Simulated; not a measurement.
# ZrTeSe monolayer, Janus: phonon inputs changed

Wanted: the effect of changed and faulty phonon settings on ZrTeSe monolayer, Janus.

Method: DFT PBEsol, scalar-relativistic, plane waves, PAW; PAW set soft_1.

**1. The structure**

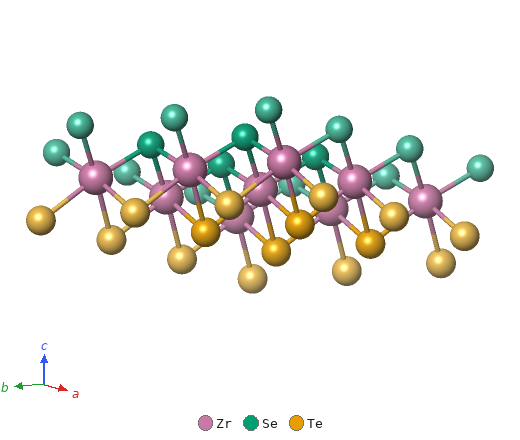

Start, viewed from a free direction; zirconium pink, selenium teal, tellurium orange. 2×2×1 cells are drawn. Some periodic images of atoms are drawn too.

The cell holds 3 atoms: 1 Zr, 1 Se and 1 Te. Cell: a = 3.808 Å, b = 3.808 Å, c = 30.000 Å, α = 90.0°, β = 90.0°, γ = 120.0°. Vacuum lies along c.

**2. Zone-centre response**

The cell comes from relaxations at this level that are not shown. The zone centre comes first: it holds the modes that light can see, as far as symmetry allows. No field response is asked, since the mesh shows no gap.

input.yaml reads:

```yaml
crystal:
  lattice:
    - [3.8077078611, 0.0, 0.0]
    - [-1.9038539306, 3.2975717379, 0.0]
    - [0.0, 0.0, 30.0]
  atoms:
    - { symbol: Zr, position: [0.0, 0.0, 0.3366972572] }
    - { symbol: Se, position: [0.3333333333, 0.6666666667, 0.3863553994] }
    - { symbol: Te, position: [0.6666666667, 0.3333333333, 0.27361401] }
  periodic: [true, true, false]
kpoints:
  mp_grid: { grid: [12, 12, 1] }
hamiltonian:
  xc: pbesol
  pseudopotentials: { kind: paw, paw: { folder: soft_1 }, xc_functional: pbe }
scf:
  occupations: { method: methfessel_paxton, width: 0.2 }
output:
  eigenvalues: true
phonons:
  method: dfpt
```

On the command line:

```sh
dft run input.yaml --threads 4 --pin off --max-ram 16384MiB --backend cpu --events-out ev --progress --plain --runs-dir out
```

Numbers of over 12 decimals in the logs are rounded to 6 here.

The program printed:

```text
Engine: dft, aarch64-unknown-linux-gnu
Pseudopotentials: kind: paw
Pseudopotential: Zr, paw, valence charge 12, recommended cutoff 420 eV (normal), soft_1/Zr.paw
Pseudopotential: Se, paw, valence charge 16, recommended cutoff 420 eV (normal), soft_1/Se.paw
Pseudopotential: Te, paw, valence charge 16, recommended cutoff 420 eV (normal), soft_1/Te.paw
Functional definition: PBEsol
  exchange = pbesol_x
  correlation = pbesol_c
Crystal: 3 atoms, lattice volume = 376.686 Å³
Basis set: ecut = 420 eV, 7325 PW (Γ), exchange–correlation on 54×54×432 points (8 copies of the dense FFT grid, shifted against one another)
Bands: 27, of which v1, the nominal top of the filled ones, is band 22 counted from 1 (21 counted from 0)
Symmetry: 6 space group operations
k-points: 43 of 144 (irreducible under 2 space group operations, time reversal used)
Non-local potential: Zr, projectors of the file, l = 0: 3, l = 1: 2, l = 2: 2, l = 3: 1
Non-local potential: Se, projectors of the file, l = 0: 2, l = 1: 2, l = 2: 3, l = 3: 1
Non-local potential: Te, projectors of the file, l = 0: 2, l = 1: 2, l = 2: 2, l = 3: 1
PAW form: soft (Blöchl's): semilocal exchange-correlation on the pseudo side does not see the compensation charge
PAW frozen core: Zr, regenerated for the run's functional, and the local potential with it (the file was generated under x = pbe(κ = 0.804, μ = 0.219515), c = pbe(β = 0.066725))
PAW frozen core: Se, regenerated for the run's functional, and the local potential with it (the file was generated under x = pbe(κ = 0.804, μ = 0.219515), c = pbe(β = 0.066725))
PAW frozen core: Te, regenerated for the run's functional, and the local potential with it (the file was generated under x = pbe(κ = 0.804, μ = 0.219515), c = pbe(β = 0.066725))
PAW one-centre angular grid: Zr, 590 points (default); XC on 64 Gauss nodes
PAW one-centre angular grid: Se, 590 points (default); XC on 64 Gauss nodes
PAW one-centre angular grid: Te, 590 points (default); XC on 64 Gauss nodes
Initial density: superposition of atomic densities (neutral atoms: chi_scale 0, normalization atom)
Initial wavefunctions: pseudopotential atomic-orbital guess
Functional: x = pbesol(κ = 0.804, μ = 0.123457), c = pbesol(β = 0.046)
SCF iter   1: F=—  HF=-16458.115204 eV  |F-HF|=—  |Δ(HF+E_count)|=         —  Δρ=1.41e-2  dr2=1.39e0  ethr=3.10e-3  ⟨swp⟩=13.4  Hψ=8054  notcnv=0
preconditioner: auto → LDOS  [metal: Δε(μ)=0.127 eV  Ē_g=7.747 eV  σ=0.200 eV  W_gap=0.46  n_scr=24 (ndim 8)  ℏωp=7.7 eV  f_vac=0.750  D(μ)=0.71/eV (n_scr^D=4)  β→1.0]
SCF iter   2: F=—  HF=-16458.307003 eV  |F-HF|=—  |Δ(HF+E_count)|=   1.92e-1  S|Δr|=    0.00e0  Δρ=1.19e-2  dr2=3.15e0  ethr=3.10e-3  ⟨swp⟩=5.1  Hψ=3484  notcnv=0  defer=6  recentre
SCF iter   3: F=—  HF=-16457.763326 eV  |F-HF|=—  |Δ(HF+E_count)|=   5.44e-1  S|Δr|=    0.00e0  Δρ=3.89e-3  dr2=2.62e-1  ethr=3.10e-3  ⟨swp⟩=4.8  Hψ=3555  notcnv=0  defer=6
SCF iter   4: F=—  HF=-16457.727927 eV  |F-HF|=—  |Δ(HF+E_count)|=   3.54e-2  S|Δr|=    0.00e0  Δρ=1.05e-3  dr2=8.60e-3  ethr=5.95e-4  ⟨swp⟩=2.5  Hψ=1799  notcnv=0  defer=6
SCF iter   5: F=—  HF=-16457.726194 eV  |F-HF|=—  |Δ(HF+E_count)|=   1.73e-3  S|Δr|=    0.00e0  Δρ=2.12e-4  dr2=1.40e-4  ethr=1.96e-5  ⟨swp⟩=3.7  Hψ=2408  notcnv=0  defer=6
SCF iter   6: F=—  HF=-16457.726252 eV  |F-HF|=—  |Δ(HF+E_count)|=   5.89e-5  S|Δr|=    0.00e0  Δρ=5.63e-5  dr2=1.96e-5  ethr=3.18e-7  ⟨swp⟩=4.0  Hψ=2840  notcnv=0  defer=6
SCF iter   7: F=—  HF=-16457.726263 eV  |F-HF|=—  |Δ(HF+E_count)|=   1.02e-5  S|Δr|=    0.00e0  Δρ=1.58e-5  dr2=1.36e-6  ethr=4.46e-8  ⟨swp⟩=3.2  Hψ=2192  notcnv=0  defer=6
SCF iter   8: F=—  HF=-16457.726339 eV  |F-HF|=—  |Δ(HF+E_count)|=   7.69e-5  S|Δr|=    0.00e0  Δρ=4.00e-6  dr2=4.92e-8  ethr=3.09e-9  ⟨swp⟩=2.9  Hψ=1736  notcnv=0  defer=6
SCF iter   9: F=—  HF=-16457.726340 eV  |F-HF|=—  |Δ(HF+E_count)|=   2.92e-7  S|Δr|=    0.00e0  Δρ=1.02e-6  dr2=5.03e-9  ethr=1.12e-10  ⟨swp⟩=3.6  Hψ=2698  notcnv=0  defer=6
SCF iter  10: F=—  HF=-16457.726340 eV  |F-HF|=—  |Δ(HF+E_count)|=   1.53e-8  S|Δr|=    0.00e0  Δρ=3.39e-7  dr2=7.72e-10  ethr=1.14e-11  ⟨swp⟩=2.9  Hψ=2349  notcnv=0  defer=6
SCF iter  11: F=—  HF=-16457.726340 eV  |F-HF|=—  |Δ(HF+E_count)|=   2.14e-9  S|Δr|=    0.00e0  Δρ=9.01e-8  dr2=5.82e-11  ethr=1.75e-12  ⟨swp⟩=3.2  Hψ=2220  notcnv=0  defer=6
SCF iter  12: F=-16457.726340 eV  HF=-16457.726340 eV  |F-HF|=5.89e-10  |Δ(HF+E_count)|=  6.95e-10  S|Δr|=    0.00e0  Δρ=3.63e-8  dr2=6.32e-12  ethr=1.00e-12  ⟨swp⟩=16.0  Hψ=8523  notcnv=0
SCF 1 converged in 12 iterations: F = -16457.726340 eV  dr2 = 6.32e-12
  greatest PAW one-centre occupation: 1.000 electrons in one spin orbital (limit 2), on the Se atom at site 1 (counted from 0), in its partial waves of l = 2
DFPT response loops at Γ: preconditioner auto → none (partly filled bands, converged f_vac=0.758); β = 0.50; Broyden in place of MSR1
SCF converged after 12 iterations
Stability not checked: this state was not tested for a lower state beside it, because cold or Methfessel-Paxton smearing, or corrected tetrahedra, fill the levels in a way that the test cannot read (fill_not_monotonic; see scf.lower_state_search)
Free energy (F): -16457.726340 eV
Harris-Foulkes:  -16457.726340 eV  (|F-HF|=5.89e-10)
Internal energy: -16457.723585 eV  (E = F + TS)
E sigma→0 (E₀):  -16457.725651 eV
Entropy (-TS):   -0.002755 eV (-0.918 meV/atom)
Fermi energy:    -4.943605 eV
--- Per-component energies (eV) ---
  E_band       = -1398.304561
  E_kinetic    = 599.825116
  E_local      = -85058.369053  (includes V_loc(G=0)·N_el)
  E_nonlocal   = -208.718826
  E_hartree    = 42163.151681
  E_xc         = -359.974501
  E_vxc        = -374.846671  (∫ρ·V_xc dr)
  E_paw        = -9590.513041  (= ΣΔE_a)
  E_vpaw       = -682.497988  (= ΣTr[D̂ρ^β])
  E_aug_tail   = -0.000305  (compensation charges beyond the density's cutoff)
  E_ewald      = 35995.326360
  E_core_change = 1.548984  (= ΣΔE_core)
  E_smearing   = -0.002755  (= −TS)
  E_closure    = 0.000000  (closes the sum)
  Σ components = -16457.726340   (vs F -16457.726340, Δ=0.00e0)
--- Band table (eV; the first three rows and the last of 43) ---
  k-point 0: bands = [... 18 lower, -7.6678, -6.6473, -4.5434, -4.5434, -4.2083, -4.2083, -3.7949, -1.0412, ... 1 higher]
  k-point 1: bands = [... 18 lower, -7.6445, -6.4464, -5.3256, -4.9631, -4.1117, -3.7769, -3.5298, -1.3514, ... 1 higher]
  k-point 2: bands = [... 18 lower, -7.5970, -6.5817, -6.0972, -5.4122, -4.2819, -3.3130, -3.2361, -1.7867, ... 1 higher]
  k-point 42: bands = [... 18 lower, -8.0599, -7.6720, -7.3699, -6.7471, -3.8042, -3.3206, -2.4912, -1.6700, ... 1 higher]
--- Phonons (Γ-DFPT): 6 representative perturbations + reference, on 43 of 144 k-points (Σ response iterations 26) ---
  k mesh reduced under 2 symmetry operations, with k and −k counted as one. Each operation leaves every solved perturbation unchanged. A smaller set is not used because it would not reduce the number of displacements times k-points to solve
  ASR residual: 9.370e-5 → 0.000e0 eV/Å²; symmetrization residual: 4.988e-5 eV/Å²
  ASR residual per site (eV/Å²): 9.37e-5 4.02e-5 8.41e-5
  Γ frequencies (cm⁻¹): 0.00 0.00 0.00 97.56 97.56 152.27 152.27 155.75 247.59
  non-analytic LO–TO correction: not included (Born effective charges unavailable; polar crystals: no LO–TO splitting at Γ)
```

Run time: 2.2 min. Hardware: 4 threads of Arm Neoverse V1, shared host; peak memory 1.9 GiB; 8 min of CPU time.

This step gave:

```
gap on the k-mesh                                       : 0 eV
sum-rule residual before enforcement                    : 9.37e-5 eV/Å²
point group                                             : 3m
area per atom                                           : 4.185 Å²
highest optical mode at the zone centre (no LO-TO term) : 247.6 cm⁻¹
lowest optical zone-centre mode                         : 97.56 cm⁻¹
```

Patterns of degenerate modes are one choice out of their space. The modes at Γ (shares of kinetic energy by element, %):

```
mode  frequency (cm⁻¹)  symmetry  Zr %  Se %  Te %
   1               0.0  acoustic    31    27    43
   2               0.0  acoustic    31    27    43
   3               0.0  acoustic    31    27    43
   4              97.6         E    31    13    56
   5              97.6         E    31    13    56
   6             152.3         E    39    60     1
   7             152.3         E    39    60     1
   8             155.8        A1     3    48    48
   9             247.6        A1    66    25     9
```

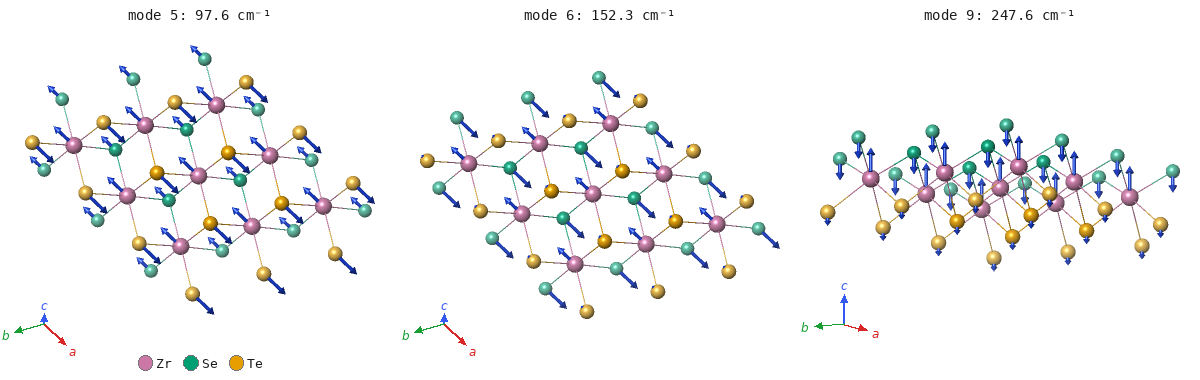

Displacement patterns of modes 5, 6 and 9 at Γ; arrows are exaggerated. 2×2×1 cells are drawn. Some periodic images of atoms are drawn too.

Before it was imposed, the acoustic sum rule was missed by 9.4e-5 eV/Å². Small misses are needed for a sound result but don't prove that mesh and cutoff are converged. The lowest optical mode is real, 97.6 cm⁻¹.

**3. Response at finite wavevector**

Stability and thermal properties need the whole zone. Linear response on a 3×3×1 q mesh gives force constants as far as a supercell of that size would.

input.yaml: that of step 2 with these lines changed.

```diff
@@ -21 +21,10 @@
   method: dfpt
+  qmesh: [3, 3, 1]
+  temperatures: { t_max: 1000, t_step: 50 }
+  qpath:
+    path:
+      - [0.0, 0.0, 0.0]
+      - [0.5, 0.0, 0.0]
+      - [0.33333333, 0.33333333, 0.0]
+      - [0.0, 0.0, 0.0]
+    npoints: 10
```

The program printed:

```text
[...]
Crystal: 3 atoms, lattice volume = 376.686 Å³
Basis set: ecut = 420 eV, 7325 PW (Γ), exchange–correlation on 54×54×432 points (8 copies of the dense FFT grid, shifted against one another)
Bands: 27, of which v1, the nominal top of the filled ones, is band 22 counted from 1 (21 counted from 0)
Symmetry: 6 space group operations
k-points: 19 of 144 (time reversal used)
[...]
SCF iter   1: F=—  HF=-16458.115164 eV  |F-HF|=—  |Δ(HF+E_count)|=         —  Δρ=1.41e-2  dr2=1.40e0  ethr=3.10e-3  ⟨swp⟩=13.4  Hψ=3586  notcnv=0
[...]
SCF iter  12: F=-16457.726340 eV  HF=-16457.726340 eV  |F-HF|=5.75e-10  |Δ(HF+E_count)|=   1.02e-9  S|Δr|=    0.00e0  Δρ=3.91e-8  dr2=7.56e-12  ethr=1.00e-12  ⟨swp⟩=15.7  Hψ=3738  notcnv=0
SCF 1 converged in 12 iterations: F = -16457.726340 eV  dr2 = 7.56e-12
[...]
phonons: the bands overlap, so this run is a metal and interpolates without the dipole-dipole term. If the crystal is really an insulator or semiconductor, its LO-TO splitting is missing
NSCF: frozen V_eff on 19 k-points
[...]
DFPT response loops at q = (0, 0, 0) (fractional): preconditioner auto → none (partly filled bands, converged f_vac=0.758); β = 0.50; Broyden in place of MSR1
[...]
SCF converged after 12 iterations
[...]
Free energy (F): -16457.726340 eV
[...]
Internal energy: -16457.723585 eV  (E = F + TS)
E sigma→0 (E₀):  -16457.725651 eV
Entropy (-TS):   -0.002755 eV (-0.918 meV/atom)
Fermi energy:    -4.943604 eV
[...]
--- Band table (eV; the first three rows and the last of 19) ---
  k-point 0: bands = [... 18 lower, -7.6678, -6.6473, -4.5434, -4.5434, -4.2083, -4.2083, -3.7949, -1.0412, ... 1 higher]
  k-point 1: bands = [... 18 lower, -7.6445, -6.4464, -5.3256, -4.9631, -4.1117, -3.7769, -3.5298, -1.3514, ... 1 higher]
  k-point 2: bands = [... 18 lower, -7.5970, -6.5817, -6.0972, -5.4122, -4.2819, -3.3130, -3.2361, -1.7867, ... 1 higher]
  k-point 18: bands = [... 18 lower, -8.6308, -7.5073, -7.4708, -7.1731, -3.3681, -3.1366, -3.0570, -1.2933, ... 1 higher]
--- Phonons (Γ-DFPT): 6 representative perturbations + reference (Σ response iterations 23) ---
  ASR residual: 7.168e-5 → 0.000e0 eV/Å²; symmetrization residual: 3.556e-5 eV/Å²
  ASR residual per site (eV/Å²): 7.17e-5 4.37e-5 1.88e-5
  Γ frequencies (cm⁻¹): 0.00 0.00 0.00 97.55 97.55 152.27 152.27 155.75 247.59
--- Phonons (arbitrary-q DFPT): 3 irreducible q on the 3×3×1 mesh ---
  q = [0.0000, 0.0000, 0.0000] (star 1, of the zone-centre solve; hermiticity 5.12e-6, symmetrization 6.78e-11): -0.00 0.00 0.00 97.55 97.55 152.27 152.27 155.75 247.59
  q = [0.0000, 0.3333, 0.0000] (star 6, 9 solved perturbations on 78 of 144 k-point pairs; hermiticity 5.73e-6, symmetrization 1.15e-9): 47.94 68.56 91.99 101.48 134.72 147.01 155.38 191.06 229.59
  q = [0.3333, 0.3333, 0.0000] (star 2, 6 solved perturbations in 327 linear systems a pass and spin channel, the states on 78 of 144 k-point pairs; hermiticity 4.37e-6, symmetrization 5.95e-7): 63.52 98.74 107.85 128.03 137.10 147.94 183.75 199.63 219.30
  sum rule: each row above includes the acoustic sum rule's correction from the zone centre's row sums; it moved no ω² by more than (0.46 cm⁻¹)²
  mesh force constants: q→R imaginary residual 0.00e0; ASR residual 7.168e-5 → 0.000e0 eV/Å²; symmetrization residual 4.441e-15 eV/Å²
  interpolated dispersion: 31 rows × 9 modes
  density of states and harmonic sums: on the 21×21×1 q-mesh, interpolated from the force constants of a 3×3×1 supercell (no non-analytic term)
  largest difference from the sums on the solved wave vectors: F 9.88e-2 eV, S 1.25e-4 and C_V 2.58e-5 eV/K
  zero-point energy: 0.072471 eV/cell   skipped modes (ω ≤ 0): 5, of them read as no rigid motion or as one in doubt: 2 (2.721e-2 modes/cell left out, lowest -5.25 cm⁻¹)   left out of the sums: 3.78e-3 of the cell's modes: C_V's classical limit lies that fraction below 3 k_B per atom; for a crystal, a wire or a layer, F and S can be off by more, and a phonons.interpolated_qmesh denser along its periods is the remedy for the sampling
```

The job ended after 9 min (4 threads; peak memory 2.4 GiB; 34 min of CPU time).

This step gave:

```yaml
sum_rule_residual_before_enforcement: 7.17e-5 eV/Å²
lowest_frequency_on_the_path: -5.228 cm⁻¹
highest_frequency_on_the_path_or_at_a_solved_wavevector: 247.6 cm⁻¹
lowest_optical_zone_centre_mode: 97.55 cm⁻¹
lowest_mode_on_the_q_mesh_acoustic_modes_at_gamma_apart: 47.94 cm⁻¹
```

Frequencies (cm⁻¹) solved at each irreducible wavevector; negative means imaginary. Frequencies by wavevector, by row:

```csv
q in reciprocal lattice units,star,mode 1,mode 2,mode 3,mode 4,mode 5,mode 6,mode 7,mode 8,mode 9
0 0 0,1,0,0,0,97.5,97.5,152.3,152.3,155.8,247.6
0 0.3333 0,6,47.9,68.6,92,101.5,134.7,147,155.4,191.1,229.6
0.3333 0.3333 0,2,63.5,98.7,107.8,128,137.1,147.9,183.8,199.6,219.3
```

Symmetry leaves 3 wavevectors to solve. The lowest mode among them, the acoustic zeros apart, lies at q = (0, 0.333, 0) and is real, 47.9 cm⁻¹. Between them the interpolated path dips to 5i cm⁻¹.

**4. Test: Anderson mixing at beta 1.5**

The change under test: Anderson mixing at beta 1.5. Strong mixing can keep the SCF from settling. Against the base run the input also has no q mesh and a cap on SCF iterations.

This step: DFT PBEsol, scalar-relativistic, plane waves, PAW.

input.yaml, the sections that differ from step 3:

```yaml
scf:
  occupations: { method: methfessel_paxton, width: 0.2 }
  max_iter: 50
  mixing: { algorithm: anderson, beta: 1.5, ndim: 1, preconditioner: none }
phonons:
  method: dfpt
# crystal, kpoints, hamiltonian, output: as in step 3
```

The program printed:

```text
Error: invalid value for `scf.mixing.beta`: must be finite and in (0, 1]; got 1.5
```

Elapsed: 0.03 s, on 4 threads; peak memory 0.034 GiB.

The input was rejected at the start.

The program's message: “Error: invalid value for `scf.mixing.beta`: must be finite and in (0, 1]; got 1.5”

The fault put into the input: mixing far too strong.

**5. Test: listed wavevectors**

The change under test: listed wavevectors. Wavevectors can be solved one by one, with no interpolation.

This step: DFT PBEsol, scalar-relativistic, plane waves, PAW; PAW set soft_1.

input.yaml: that of step 4 with these lines changed.

```diff
@@ -17,4 +17,2 @@
   occupations: { method: methfessel_paxton, width: 0.2 }
-  max_iter: 50
-  mixing: { algorithm: anderson, beta: 1.5, ndim: 1, preconditioner: none }
 output:
@@ -23 +21,2 @@
   method: dfpt
+  qpoints: [[0.5, 0, 0], [0.5, 0.5, 0], [0.25, 0, 0]]
```

The program printed:

```text
[...]
Crystal: 3 atoms, lattice volume = 376.686 Å³
Basis set: ecut = 420 eV, 7325 PW (Γ), exchange–correlation on 54×54×432 points (8 copies of the dense FFT grid, shifted against one another)
Bands: 27, of which v1, the nominal top of the filled ones, is band 22 counted from 1 (21 counted from 0)
Symmetry: 6 space group operations
k-points: 19 of 144 (time reversal used)
[...]
SCF iter   1: F=—  HF=-16458.115164 eV  |F-HF|=—  |Δ(HF+E_count)|=         —  Δρ=1.41e-2  dr2=1.40e0  ethr=3.10e-3  ⟨swp⟩=13.4  Hψ=3586  notcnv=0
[...]
SCF iter  12: F=-16457.726340 eV  HF=-16457.726340 eV  |F-HF|=5.75e-10  |Δ(HF+E_count)|=   1.02e-9  S|Δr|=    0.00e0  Δρ=3.91e-8  dr2=7.56e-12  ethr=1.00e-12  ⟨swp⟩=15.7  Hψ=3738  notcnv=0
SCF 1 converged in 12 iterations: F = -16457.726340 eV  dr2 = 7.56e-12
[...]
SCF converged after 12 iterations
[...]
Free energy (F): -16457.726340 eV
[...]
Internal energy: -16457.723585 eV  (E = F + TS)
E sigma→0 (E₀):  -16457.725651 eV
Entropy (-TS):   -0.002755 eV (-0.918 meV/atom)
Fermi energy:    -4.943604 eV
[...]
--- Band table (eV; the first three rows and the last of 19) ---
  k-point 0: bands = [... 18 lower, -7.6678, -6.6473, -4.5434, -4.5434, -4.2083, -4.2083, -3.7949, -1.0412, ... 1 higher]
  k-point 1: bands = [... 18 lower, -7.6445, -6.4464, -5.3256, -4.9631, -4.1117, -3.7769, -3.5298, -1.3514, ... 1 higher]
  k-point 2: bands = [... 18 lower, -7.5970, -6.5817, -6.0972, -5.4122, -4.2819, -3.3130, -3.2361, -1.7867, ... 1 higher]
  k-point 18: bands = [... 18 lower, -8.6308, -7.5073, -7.4708, -7.1731, -3.3681, -3.1366, -3.0570, -1.2933, ... 1 higher]
[...]
ASR residual: 7.168e-5 → 0.000e0 eV/Å²; symmetrization residual: 3.556e-5 eV/Å²
  ASR residual per site (eV/Å²): 7.17e-5 4.37e-5 1.88e-5
  Γ frequencies (cm⁻¹): 0.00 0.00 0.00 97.55 97.55 152.27 152.27 155.75 247.59
[...]
--- Phonons (arbitrary-q DFPT): 3 explicit q-points ---
  q = [0.5, 0, 0] (6 solved perturbations in 351 linear systems a pass and spin channel, the states on 74 of 144 k-point pairs; hermiticity 2.53e-6, symmetrization 2.56e-9): 63.28 65.16 84.08 112.07 139.05 139.52 151.32 185.02 235.63
[...]
```

Elapsed: 11 min, on 4 threads; peak memory 3.4 GiB; 44 min of CPU time.

Frequencies (cm⁻¹) solved at each listed wavevector; negative means imaginary. Points related by symmetry give equal rows. Frequencies by wavevector, by row:

| q in reciprocal lattice units | mode 1 | mode 2 | mode 3 | mode 4 | mode 5 | mode 6 | mode 7 | mode 8 | mode 9 |
| --- | --- | --- | --- | --- | --- | --- | --- | --- | --- |
| 0.5 0 0 | 63.3 | 65.2 | 84.1 | 112.1 | 139.1 | 139.5 | 151.3 | 185 | 235.6 |
| 0.5 0.5 0 | 63.3 | 65.2 | 84.1 | 112.1 | 139.1 | 139.5 | 151.3 | 185 | 235.6 |
| 0.25 0 0 | 31.6 | 54.7 | 84.5 | 98 | 126.7 | 152 | 155 | 194.6 | 229.3 |

Patterns of degenerate modes are one choice out of their space. Modes at Γ, with each element's share of the kinetic energy:

```csv
mode,frequency (cm⁻¹),symmetry,Zr %,Se %,Te %
1,0.0,acoustic,31,27,43
2,0.0,acoustic,31,27,43
3,0.0,acoustic,31,27,43
4,97.5,E,31,13,56
5,97.5,E,31,13,56
6,152.3,E,39,60,1
7,152.3,E,39,60,1
8,155.8,A1,3,48,48
9,247.6,A1,66,25,9
```

Solved one by one, the lowest modes are 63.3 cm⁻¹ at q = (0.5, 0, 0), 63.3 cm⁻¹ at q = (0.5, 0.5, 0) and 31.6 cm⁻¹ at q = (0.25, 0, 0).

(Part 1 of 2 ends here.)

[Logs are printed without paths, hosts, clocks, repeated set-up lines and the standing remarks that a program may print on its own settings, such as how far it seeks lower states.]

[Hosts, paths, dates, database ids (printed as entryN), source tags and the programs' standing remarks are cut or masked in the printed files.]
